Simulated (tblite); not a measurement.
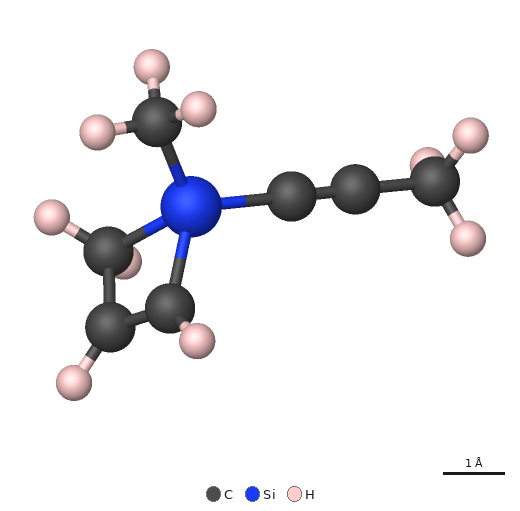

C₇H₁₀Si (charge +1, multiplicity 2), before the relaxation. A ball-and-stick model, seen at a tilt.

All numbers below come from GFN2-xTB geometry optimisation, gas phase (tblite).

```xyz
18

C     3.3664    0.0756    1.7951
C     2.0863    0.1280    1.0547
C     1.0582    0.1555    0.4716
Si   -0.5609    0.2212   -0.4560
C    -0.6301    1.3068   -1.9017
C    -2.0826    0.2090    0.6204
C    -2.5188   -1.0062    0.2333
C    -1.4108   -1.4272   -0.7533
H     3.1873    0.0301    2.8762
H     3.9370   -0.8029    1.5140
H     3.9566    0.9661    1.5849
H     0.1096    1.0178   -2.6588
H    -0.4369    2.3524   -1.6294
H    -1.6055    1.2783   -2.3974
H    -2.4801    0.9483    1.3242
H    -3.4127   -1.5634    0.5615
H    -1.7447   -1.5728   -1.7885
H    -0.8271   -2.3103   -0.4624
```

> What does the optimiser find from here?

The largest move after the best rigid fit is that of H17, 3.11 Å. Largest moves by element: H 3.11 Å, C 1.77 Å, Si 0.58 Å. Some distances before and after: Si4–C8 1.878 → 3.368 Å, Si4–C7 2.411 → 2.930 Å, C7–C8 1.542 → 1.363 Å, Si4–C5 1.809 → 1.878 Å. Bonds break, among them: Si4–C8 (1.88 → 3.37 Å). Bond angles that change, for instance: Si4–C6–C7 96.0° → 129.0°, C6–C7–C8 101.4° → 125.7°, C7–C6–H15 132.5° → 115.8°. After 238 geometry steps the energy has fallen by 145.7 kJ/mol. The run took 2.9 s on 1 thread of Arm Neoverse N1 (shared host).

Final geometry:

```xyz
18

C     3.2459   -0.1633    1.4340
C     2.0279    0.1105    0.7445
C     0.9853    0.3318    0.1630
Si   -0.5429    0.7295   -0.7339
C    -0.5590    2.2565   -1.8265
C    -2.0819   -0.2785   -0.6402
C    -2.3255   -1.4470    0.0861
C    -1.4281   -2.0855    0.8886
H     3.0681   -0.1865    2.5093
H     3.6421   -1.1297    1.1215
H     3.9817    0.6099    1.2134
H     0.1510    2.1583   -2.6462
H    -0.2751    3.1449   -1.2647
H    -1.5428    2.4357   -2.2590
H    -2.9141    0.0916   -1.2320
H    -3.3174   -1.8736   -0.0046
H    -0.4255   -1.7136    1.0216
H    -1.6984   -2.9846    1.4136
```

After the run, drawn alike:

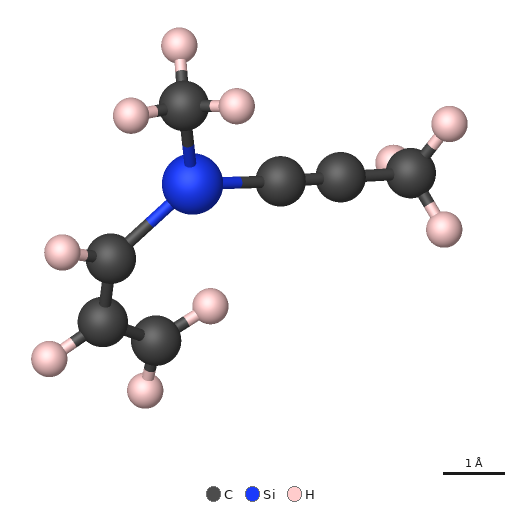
